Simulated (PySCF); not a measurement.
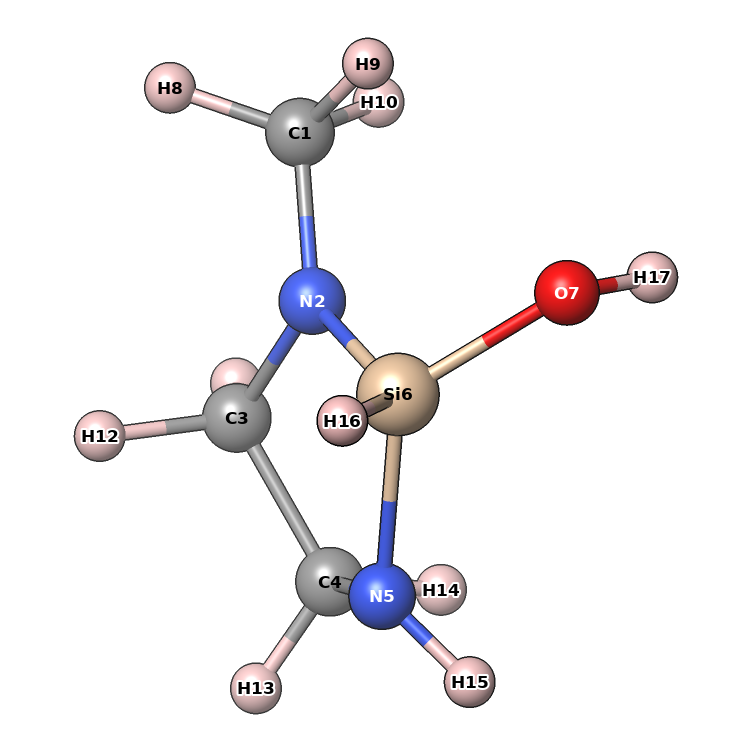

C4 lies behind N5. The molecule seen a little off the N5–C4 bond, N5 in front. Distant atoms are faded towards the background colour. Geometry: a frame of a GFN2-xTB molecular-dynamics simulation, not a minimum.

### What is the torsion angle Si6–N5–C4–C3? The sign is positive where the front bond must turn clockwise to cover the back bond.

−27°, synperiplanar.

Time and hardware: the PBE0/pcSseg-1 NMR shielding run behind this (17 atoms in its input) took 34 s of wall time on one thread of Arm Neoverse N1, with a peak memory of 0.83 GiB. The host was shared with other jobs.
